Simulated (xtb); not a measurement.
Run report: GaCl3, energy and gradient calculation

System: GaCl3, multiplicity 3, SMILES [Cl][Ga]([Cl])[Cl].
Method: GFN0-xTB (xtb 6.7.1).

The geometry is that of the parent species in another charge or spin state. The geometry comes from this level: GFN2-xTB.

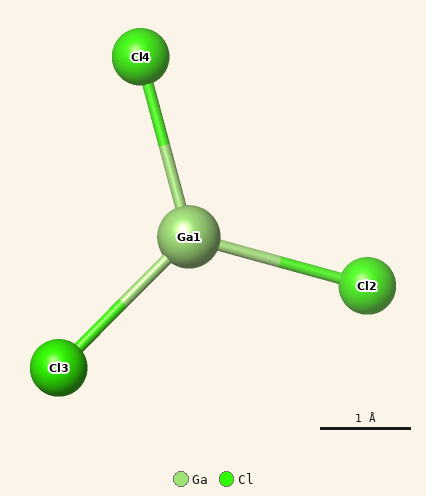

Fig. 1: The input geometry (ball-and-stick view, seen on its broad side; atoms are numbered from 1 in the order of the input). Sticks mark near contacts. Bond lengths as drawn: Cl–Ga 2.09 Å.

## Input (in.coord)
```
$coord angs
     0.0001100     0.0002300    -0.0001100  Ga
     2.0889800    -0.0267700     0.0126400  Cl
    -1.0213900     1.8223600    -0.0166600  Cl
    -1.0676900    -1.7958300     0.0041300  Cl
$end
```

Run on 1 thread of Intel Xeon (Granite Rapids), 16 GiB of memory available, shared host.

Launched with:
```bash
xtb in.coord --gfn 0 --uhf 2 --grad | tee xtb.out
```

## Log
```
* xtb version 6.7.1
   ID    Z sym.   atoms
    1   31 Ga     1
    2   17 Cl     2-4

           -------------------------------------------------
          |                Calculation Setup                |
           -------------------------------------------------

          program call               : xtb in.coord --gfn 0 --uhf 2 --grad
          coordinate file            : in.coord
          omp threads                :                     1

           -------------------------------------------------
          |                 G F N 0 - x T B                 |
           -------------------------------------------------

      * Hamiltonian:
        H0-scaling (s, p, d)           2.000000    2.486800    2.270000
        zeta-weighting                 1.000000
      * Dispersion:
        s8                             2.850000
        a1                             0.800000
        a2                             4.600000
        s9                             0.000000
      * Repulsion:
        kExp                           1.500000
        rExp                           1.000000
      * Coulomb:
        alpha                          0.000000
        third order                    atomic
        anisotropic                    false
      * Polar bond correction:
        rad-shift                      0.053700
        strength                      -0.012900
        en-exp                         3.484700
        en-scale                       0.509700

          ...................................................
          :                      SETUP                      :
          :.................................................:
          :  # basis functions                  40          :
          :  # atomic orbitals                  36          :
          :  # shells                           12          :
          :  # electrons                        24          :
          :  electronic temp.          300.0000000     K    :
          :  accuracy                    1.0000000          :
          :  -> integral cutoff          0.2500000E+02      :
          :  -> integral neglect         0.1000000E-07      :
          ...................................................
  Checking positiv definite overlap ...  done.

         #    Occupation            Energy/Eh            Energy/eV
      -------------------------------------------------------------
         1        2.0000           -0.9785375             -26.6274
       ...           ...                  ...                  ...
         7        2.0000           -0.4621207             -12.5749
         8        1.9992           -0.4543635             -12.3639
         9        1.9992           -0.4543609             -12.3638
        10        1.7635           -0.4487516             -12.2112
        11        1.7633           -0.4487506             -12.2111
        12        1.4749           -0.4475429             -12.1783
        13        1.0000           -0.2412979              -6.5661 (HOMO)
        14                         -0.1136282              -3.0920 (LUMO)
        15                         -0.0724422              -1.9713
        16                         -0.0724337              -1.9710
        17                         -0.0644948              -1.7550
        18                         -0.0644945              -1.7550
       ...                                ...                  ...
        36                          1.5934159              43.3591
      -------------------------------------------------------------
                  HL-Gap            0.1276697 Eh            3.4741 eV
             Fermi-level            0.0000000 Eh            0.0000 eV

 EHT (total)                   0 d,  0 h,  0 min,  0.002 sec
 EHT setup                      ...        0 min,  0.000 sec (  2.337%)
 Coordination number            ...        0 min,  0.000 sec (  0.601%)
 EEQ model density              ...        0 min,  0.000 sec (  0.651%)
 D4 Dispersion                  ...        0 min,  0.000 sec (  2.788%)
 Integral evaluation            ...        0 min,  0.000 sec ( 30.106%)
 Cholesky factorization         ...        0 min,  0.000 sec (  2.372%)
 Zeroth order Hamiltonian       ...        0 min,  0.000 sec ( 11.657%)
 Gradient calculation           ...        0 min,  0.001 sec ( 45.954%)

         :::::::::::::::::::::::::::::::::::::::::::::::::::::
         ::                     SUMMARY                     ::
         :::::::::::::::::::::::::::::::::::::::::::::::::::::
         :: total energy             -13.992118840970 Eh    ::
         :: gradient norm              0.093640573393 Eh/a0 ::
         :: HOMO-LUMO gap              3.474070223527 eV    ::
         ::.................................................::
         :: H0 energy                -13.920326846924 Eh    ::
         :: repulsion energy           0.011072288396 Eh    ::
         :: electrostat energy        -0.081560270748 Eh    ::
         :: -> Gsolv                   0.000000000000 Eh    ::
         ::    -> Gsasa                0.000000000000 Eh    ::
         ::    -> Gshift               0.000000000000 Eh    ::
         :: dispersion energy         -0.001304011694 Eh    ::
         :: short-range corr.          0.000000000000 Eh    ::
         :: add. restraining           0.000000000000 Eh    ::
         :: total charge              -0.000000000000 e     ::
         :::::::::::::::::::::::::::::::::::::::::::::::::::::

           -------------------------------------------------
          |                Property Printout                |
           -------------------------------------------------

    * Orbital Energies and Occupations

         #    Occupation            Energy/Eh            Energy/eV
      -------------------------------------------------------------
         1        2.0000           -0.9785375             -26.6274
         2        2.0000           -0.9706627             -26.4131
         3        2.0000           -0.9706623             -26.4131
         4        2.0000           -0.4962383             -13.5033
         5        2.0000           -0.4653680             -12.6633
         6        2.0000           -0.4653637             -12.6632
         7        2.0000           -0.4621207             -12.5749
         8        1.9992           -0.4543635             -12.3639
         9        1.9992           -0.4543609             -12.3638
        10        1.7635           -0.4487516             -12.2112
        11        1.7633           -0.4487506             -12.2111
        12        1.4749           -0.4475429             -12.1783
        13        1.0000           -0.2412979              -6.5661 (HOMO)
        14                         -0.1136282              -3.0920 (LUMO)
        15                         -0.0724422              -1.9713
        16                         -0.0724337              -1.9710
        17                         -0.0644948              -1.7550
        18                         -0.0644945              -1.7550
        19                         -0.0643253              -1.7504
        20                         -0.0636613              -1.7323
        21                         -0.0636611              -1.7323
        22                         -0.0635481              -1.7292
        23                         -0.0634605              -1.7268
        24                         -0.0634604              -1.7268
       ...                                ...                  ...
        36                          1.5934159              43.3591
      -------------------------------------------------------------
                  HL-Gap            0.1276697 Eh            3.4741 eV
             Fermi-level            0.0000000 Eh            0.0000 eV

     #   Z          covCN         q      C6AA      α(0)
     1  31 Ga       2.379     0.751   233.718    33.478
     2  17 Cl       0.793    -0.250   104.941    15.658
     3  17 Cl       0.793    -0.250   104.941    15.658
     4  17 Cl       0.793    -0.250   104.940    15.658

 Mol. C6AA /au·bohr⁶  :       2076.462990
 Mol. C8AA /au·bohr⁸  :     127201.186881
 Mol. α(0) /au        :         80.453312

Wiberg/Mayer (AO) data.
largest (>0.10) Wiberg bond orders for each atom

 ---------------------------------------------------------------------------
     #   Z sym  total        # sym  WBO       # sym  WBO       # sym  WBO
 ---------------------------------------------------------------------------
     1  31 Ga   1.997 --     3 Cl   0.666     2 Cl   0.666     4 Cl   0.665
     2  17 Cl   0.754 --     1 Ga   0.666
     3  17 Cl   0.754 --     1 Ga   0.666
     4  17 Cl   0.753 --     1 Ga   0.665
 ---------------------------------------------------------------------------

Topologies differ in total number of bonds
Writing topology from bond orders to xtbtopo.mol

 dipole moment from electron density (au)
     X       Y       Z
  -0.0001   0.0004   0.0003  total (Debye):    0.001

           -------------------------------------------------
          | TOTAL ENERGY              -13.992118840970 Eh   |
          | GRADIENT NORM               0.093640573393 Eh/α |
          | HOMO-LUMO GAP               3.474070223527 eV   |
           -------------------------------------------------

------------------------------------------------------------------------
------------------------------------------------------------------------
 total:
 *  cpu-time:     0 d,  0 h,  0 min,  0.007 sec
 * ratio c/w:     1.000 speedup
 SCF:
 *  cpu-time:     0 d,  0 h,  0 min,  0.002 sec
 * ratio c/w:     1.000 speedup
```

## Standard error
```
normal termination of xtb
```

## Results in brief

| quantity | value |
| --- | --- |
| outcome | converged |
| electrons treated | 24 |
| total energy | −13.992119 hartree |
| dispersion energy | −0.001304 hartree |
| basis functions | 40 |
| largest force | 2.782 eV/Å |
| dipole moment | 0.00 D |
| peak memory | 0.067 GiB |
